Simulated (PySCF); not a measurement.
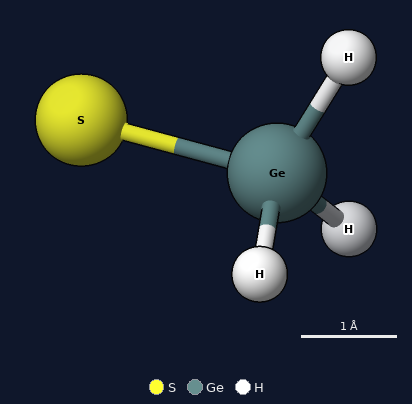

The structure as given in the input (ball-and-stick view, seen at a tilt). Sticks mark near contacts. Bond lengths as drawn: Ge–H 1.54 Å and Ge–S 2.21 Å.

**Geometry relaxation, with input and output: GeH₃S**

- system: GeH₃S, multiplicity 2, SMILES [S][GeH3]
- method: CCSD/SBKJC, UHF, core potentials sbkjc (PySCF 2.14.0)

The geometry comes from this level: PBE0-D4/def2-TZVP.

Input (run.py):
```python
# [S][GeH3]
from pyscf import gto, scf, cc
from pyscf.geomopt.geometric_solver import kernel as optimise

molecule = gto.M(
    atom=[
    ('S', (1.402000, -0.324400, 1.480500)),
    ('Ge', (-0.107800, 0.003300, -0.099700)),
    ('H', (-1.018500, 1.187500, 0.257300)),
    ('H', (0.717800, 0.325900, -1.356400)),
    ('H', (-0.943600, -1.265900, -0.323200)),
],
    spin=1,
    verbose=3,
    basis='sbkjc',
    max_memory=1860,
    ecp={'S': 'sbkjc', 'Ge': 'sbkjc'},
)

mf = scf.UHF(molecule)
mf.max_cycle = 100
mf.kernel()
if not mf.converged:
    mf = mf.newton().run(mf.mo_coeff, mf.mo_occ)
mycc = cc.CCSD(mf)
mycc.kernel()
converged, mol_eq = optimise(mycc, maxsteps=50)
print('converged:', converged)
print(mol_eq.tostring())

mf.reset(mol_eq)
molecule = mol_eq
mf.kernel()
if not mf.converged:
    mf = mf.newton().run(mf.mo_coeff, mf.mo_occ)
mycc = cc.CCSD(mf)
mycc.kernel()
energy = mycc.e_tot
print('Final energy', energy)
```

Run on 1 thread of Intel Xeon (Granite Rapids), 128 GiB of memory available, shared host.

Launched with:
```bash
OMP_NUM_THREADS=1 python run.py
```

Log:
```
WARN: HOMO -0.148077328224885 >= LUMO -0.148077328224885

converged SCF energy = -15.3195637087925  <S^2> = 0.75490696  2S+1 = 2.004901
E(UCCSD) = -15.41767845683583  E_corr = -0.09811474804335879

#|     Arguments passed to driver run_optimizer():      |#
customengine              <pyscf.geomopt.geometric_solver.PySCFEngine object>
maxiter                   50
----------------------------------------------------------
Custom engine selected.
Bonds will be generated from interatomic distances less than 1.20 times sum of covalent radii
15 internal coordinates being used (instead of 15 Cartesians)
Internal coordinate system (atoms numbered from 1):
Distance 1-2
Distance 2-3
Distance 2-4
Distance 2-5
Angle 1-2-3
Angle 1-2-4
Angle 1-2-5
Angle 3-2-4
Angle 3-2-5
Angle 4-2-5
Translation-X 1-5
Translation-Y 1-5
Translation-Z 1-5
Rotation-A 1-5
Rotation-B 1-5
Rotation-C 1-5
<class 'geometric.internal.Distance'> : 4
<class 'geometric.internal.Angle'> : 6
<class 'geometric.internal.TranslationX'> : 1
<class 'geometric.internal.TranslationY'> : 1
<class 'geometric.internal.TranslationZ'> : 1
<class 'geometric.internal.RotationA'> : 1
<class 'geometric.internal.RotationB'> : 1
<class 'geometric.internal.RotationC'> : 1
> ===== Optimization Info: ====
> Job type: Energy minimization
> Maximum number of optimization cycles: 50
> Initial / maximum trust radius (Angstrom): 0.100 / 0.300
> Convergence Criteria:
> Will converge when all 5 criteria are reached:
>  |Delta-E| < 1.00e-06
>  RMS-Grad  < 3.00e-04
>  Max-Grad  < 4.50e-04
>  RMS-Disp  < 1.20e-03
>  Max-Disp  < 1.80e-03
> === End Optimization Info ===

Geometry optimization cycle 1
Cartesian coordinates (Angstrom)
 Atom        New coordinates             dX        dY        dZ
   S   1.402000  -0.324400   1.480500    0.000000  0.000000  0.000000
  Ge  -0.107800   0.003300  -0.099700    0.000000  0.000000  0.000000
   H  -1.018500   1.187500   0.257300    0.000000  0.000000  0.000000
   H   0.717800   0.325900  -1.356400    0.000000  0.000000  0.000000
   H  -0.943600  -1.265900  -0.323200    0.000000  0.000000  0.000000

WARN: Mole.unit (angstrom) is changed to Bohr

converged SCF energy = -15.3195637089324  <S^2> = 0.75490743  2S+1 = 2.0049014
E(UCCSD_Scanner) = -15.41767844893224  E_corr = -0.09811473999986196
--------------- UCCSD_Scanner gradients ---------------
         x                y                z
0 S    -0.0230368439     0.0050301195    -0.0242345559
1 Ge     0.0178484226    -0.0035478302     0.0173771299
2 H     0.0048950533    -0.0060044358    -0.0015926053
3 H    -0.0042097871    -0.0018123227     0.0071214726
4 H     0.0045031551     0.0063344693     0.0013285587
----------------------------------------------
cycle 1: E = -15.4176784489  dE = -15.4177  norm(grad) = 0.044417
Step    0 : Gradient = 1.986e-02/3.381e-02 (rms/max) Energy = -15.4176784489
Hessian Eigenvalues: 5.00000e-02 5.00000e-02 5.00000e-02 ... 1.60000e-01 1.60000e-01 1.85056e-01

Geometry optimization cycle 2
Cartesian coordinates (Angstrom)
 Atom        New coordinates             dX        dY        dZ
   S   1.458901  -0.337473   1.543028    0.056901 -0.013073  0.062528
  Ge  -0.115471   0.004942  -0.107648   -0.007671  0.001642 -0.007948
   H  -1.045250   1.208873   0.252208   -0.026750  0.021373 -0.005092
   H   0.720791   0.334251  -1.391408    0.002991  0.008351 -0.035008
   H  -0.969072  -1.284194  -0.337680   -0.025472 -0.018294 -0.014480
converged SCF energy = -15.3205782502702  <S^2> = 0.75664407  2S+1 = 2.0066331
E(UCCSD_Scanner) = -15.4218262271219  E_corr = -0.1012479768516779
--------------- UCCSD_Scanner gradients ---------------
         x                y                z
0 S    -0.0044137090     0.0010548751    -0.0050284587
1 Ge     0.0056625200    -0.0015210664     0.0071563377
2 H    -0.0005176182     0.0001311933    -0.0007646274
3 H    -0.0002118833     0.0001389894    -0.0006139380
4 H    -0.0005193095     0.0001960087    -0.0007493135
----------------------------------------------
cycle 2: E = -15.4218262271  dE = -0.00414778  norm(grad) = 0.0115607
Step    1 : Displace = 4.720e-02/8.555e-02 (rms/max) Trust = 1.000e-01 (=) Grad = 5.170e-03/9.252e-03 (rms/max) E (change) = -15.4218262271 (-4.148e-03) Quality = 1.111
Hessian Eigenvalues: 5.00000e-02 5.00000e-02 5.00000e-02 ... 1.60000e-01 1.60057e-01 1.72989e-01

Geometry optimization cycle 3
Cartesian coordinates (Angstrom)
 Atom        New coordinates             dX        dY        dZ
   S   1.464262  -0.340077   1.554722    0.005361 -0.002604  0.011695
  Ge  -0.121494   0.007498  -0.119219   -0.006024  0.002556 -0.011572
   H  -1.045408   1.210891   0.255842   -0.000159  0.002018  0.003635
   H   0.721604   0.335717  -1.397510    0.000812  0.001466 -0.006103
   H  -0.969063  -1.287630  -0.335335    0.000010 -0.003436  0.002345
converged SCF energy = -15.3204945012439  <S^2> = 0.75729066  2S+1 = 2.0072774
E(UCCSD_Scanner) = -15.42208063780228  E_corr = -0.1015861365583807
--------------- UCCSD_Scanner gradients ---------------
         x                y                z
0 S    -0.0010949556     0.0002909472    -0.0013710716
1 Ge     0.0018677518    -0.0005536593     0.0025790084
2 H    -0.0003785019     0.0001603922    -0.0003645879
3 H    -0.0000210177     0.0001036334    -0.0004404426
4 H    -0.0003732765    -0.0000013136    -0.0004029064
----------------------------------------------
cycle 3: E = -15.4220806378  dE = -0.000254411  norm(grad) = 0.00379717
Step    2 : Displace = 9.205e-03/1.329e-02 (rms/max) Trust = 1.414e-01 (+) Grad = 1.698e-03/3.232e-03 (rms/max) E (change) = -15.4220806378 (-2.544e-04) Quality = 1.301
Hessian Eigenvalues: 5.00000e-02 5.00000e-02 5.00000e-02 ... 1.60011e-01 1.60038e-01 1.78734e-01

Geometry optimization cycle 4
Cartesian coordinates (Angstrom)
 Atom        New coordinates             dX        dY        dZ
   S   1.463685  -0.341002   1.558559   -0.000577 -0.000926  0.003836
  Ge  -0.125091   0.009120  -0.126534   -0.003597  0.001622 -0.007315
   H  -1.043810   1.211821   0.259304    0.001598  0.000930  0.003462
   H   0.722483   0.336378  -1.400196    0.000879  0.000661 -0.002686
   H  -0.967367  -1.289917  -0.332633    0.001696 -0.002287  0.002702
converged SCF energy = -15.3204560370283  <S^2> = 0.7575791  2S+1 = 2.0075648
E(UCCSD_Scanner) = -15.42211482874166  E_corr = -0.1016587917133607
--------------- UCCSD_Scanner gradients ---------------
         x                y                z
0 S     0.0000336064     0.0000057144    -0.0000198057
1 Ge     0.0001316026    -0.0000506278     0.0002304584
2 H    -0.0000923237     0.0000342602    -0.0000608055
3 H     0.0000180255     0.0000192244    -0.0000788685
4 H    -0.0000909108    -0.0000085712    -0.0000709786
----------------------------------------------
cycle 4: E = -15.4221148287  dE = -3.41909e-05  norm(grad) = 0.000328989
Step    3 : Displace = 4.984e-03/8.309e-03 (rms/max) Trust = 2.000e-01 (+) Grad = 1.471e-04/2.702e-04 (rms/max) E (change) = -15.4221148287 (-3.419e-05) Quality = 1.079
Hessian Eigenvalues: 5.00000e-02 5.00000e-02 5.00000e-02 ... 1.60008e-01 1.60197e-01 1.77999e-01

Geometry optimization cycle 5
Cartesian coordinates (Angstrom)
 Atom        New coordinates             dX        dY        dZ
   S   1.462850  -0.341039   1.558606   -0.000835 -0.000037  0.000048
  Ge  -0.125487   0.009336  -0.127496   -0.000396  0.000216 -0.000962
   H  -1.043221   1.211954   0.259996    0.000589  0.000133  0.000691
   H   0.722521   0.336460  -1.400540    0.000038  0.000082 -0.000344
   H  -0.966763  -1.290311  -0.332065    0.000604 -0.000394  0.000568
converged SCF energy = -15.3204691547459  <S^2> = 0.75758496  2S+1 = 2.0075706
E(UCCSD_Scanner) = -15.42211532607113  E_corr = -0.1016461713251813
--------------- UCCSD_Scanner gradients ---------------
         x                y                z
0 S     0.0000431080    -0.0000050137     0.0000267833
1 Ge    -0.0000123237    -0.0000011059     0.0000029566
2 H    -0.0000210213     0.0000016420    -0.0000108344
3 H     0.0000112455     0.0000022908    -0.0000081683
4 H    -0.0000210086     0.0000021867    -0.0000107372
----------------------------------------------
cycle 5: E = -15.4221153261  dE = -4.97329e-07  norm(grad) = 6.39097e-05
```

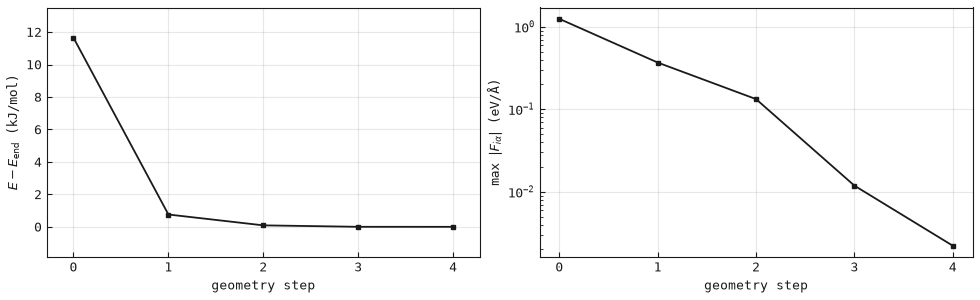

Progress of the relaxation, step by step (steps are counted from 0).

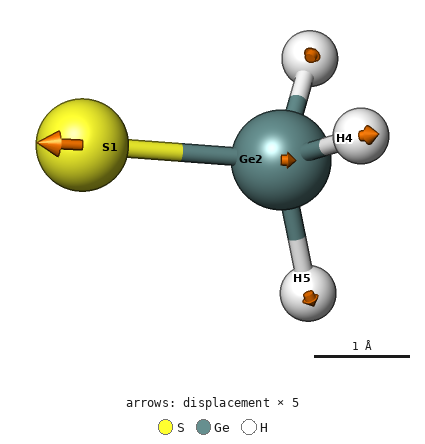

The starting structure with the displacements as orange arrows, magnified 5 times (ball-and-stick view, seen at a tilt). The two geometries are laid on each other by the best rigid fit. Over 4 geometry steps the energy falls by 11.6 kJ/mol. The largest force component goes from 1.2 to 0.0022 eV/Å. The largest move after the best rigid fit is that of S1, 0.10 Å. Largest moves by element: S 0.10 Å, H 0.05 Å, Ge 0.03 Å. Among the contacts that change: S1–Ge2 2.210 → 2.343 Å, Ge2–H3 1.536 → 1.562 Å. (Atoms are counted from 1 in the order of the input.)

```
Step    4 : Displace = 8.535e-04/1.063e-03 (rms/max) Trust = 2.828e-01 (+) Grad = 2.858e-05/5.100e-05 (rms/max) E (change) = -15.4221153261 (-4.973e-07) Quality = 1.125
Hessian Eigenvalues: 5.00000e-02 5.00000e-02 5.00000e-02 ... 1.60008e-01 1.60197e-01 1.77999e-01
Converged! =D

converged: True
S           1.46284978       -0.34103925        1.55860629
Ge         -0.12548680        0.00933576       -0.12749618
H          -1.04322117        1.21195412        0.25999571
H           0.72252070        0.33646033       -1.40054031
H          -0.96676251       -1.29031097       -0.33206550
converged SCF energy = -15.3204691547269  <S^2> = 0.75758685  2S+1 = 2.0075725
E(UCCSD) = -15.42211534208641  E_corr = -0.1016461873595379
Final energy -15.422115342086409
```

Trajectory as extended XYZ (Å, eV, eV/Å), 5 frames, from step=0 to step=4:
```
5
Properties=species:S:1:pos:R:3:forces:R:3 step=0 energy=-419.53640
S     1.4020   -0.3244    1.4805    1.1846  -0.2587   1.2462
Ge   -0.1078    0.0033   -0.0997   -0.9178   0.1824  -0.8936
H    -1.0185    1.1875    0.2573   -0.2517   0.3088   0.0819
H     0.7178    0.3259   -1.3564    0.2165   0.0932  -0.3662
H    -0.9436   -1.2659   -0.3232   -0.2316  -0.3257  -0.0683
5
Properties=species:S:1:pos:R:3:forces:R:3 step=1 energy=-419.64927
S     1.4589   -0.3375    1.5430    0.2270  -0.0542   0.2586
Ge   -0.1155    0.0049   -0.1076   -0.2912   0.0782  -0.3680
H    -1.0453    1.2089    0.2522    0.0266  -0.0067   0.0393
H     0.7208    0.3343   -1.3914    0.0109  -0.0071   0.0316
H    -0.9691   -1.2842   -0.3377    0.0267  -0.0101   0.0385
5
Properties=species:S:1:pos:R:3:forces:R:3 step=2 energy=-419.65619
S     1.4643   -0.3401    1.5547    0.0563  -0.0150   0.0705
Ge   -0.1215    0.0075   -0.1192   -0.0960   0.0285  -0.1326
H    -1.0454    1.2109    0.2558    0.0195  -0.0082   0.0187
H     0.7216    0.3357   -1.3975    0.0011  -0.0053   0.0226
H    -0.9691   -1.2876   -0.3353    0.0192   0.0001   0.0207
5
Properties=species:S:1:pos:R:3:forces:R:3 step=3 energy=-419.65712
S     1.4637   -0.3410    1.5586   -0.0017  -0.0003   0.0010
Ge   -0.1251    0.0091   -0.1265   -0.0068   0.0026  -0.0119
H    -1.0438    1.2118    0.2593    0.0047  -0.0018   0.0031
H     0.7225    0.3364   -1.4002   -0.0009  -0.0010   0.0041
H    -0.9674   -1.2899   -0.3326    0.0047   0.0004   0.0037
5
Properties=species:S:1:pos:R:3:forces:R:3 step=4 energy=-419.65714
S     1.4628   -0.3410    1.5586   -0.0022   0.0003  -0.0014
Ge   -0.1255    0.0093   -0.1275    0.0006   0.0001  -0.0002
H    -1.0432    1.2120    0.2600    0.0011  -0.0001   0.0006
H     0.7225    0.3365   -1.4005   -0.0006  -0.0001   0.0004
H    -0.9668   -1.2903   -0.3321    0.0011  -0.0001   0.0006
```

Summary:

| quantity | value |
| --- | --- |
| outcome | converged |
| total energy | −15.422115 hartree |
| SCF energy | −15.320469 hartree |
| correlation energy | −0.101646 hartree |
| basis functions | 22 |
| T1 diagnostic | 0.011 |
| ⟨S²⟩ | 0.758 |
| wall time | 5.7 s |
| peak memory | 0.15 GiB |
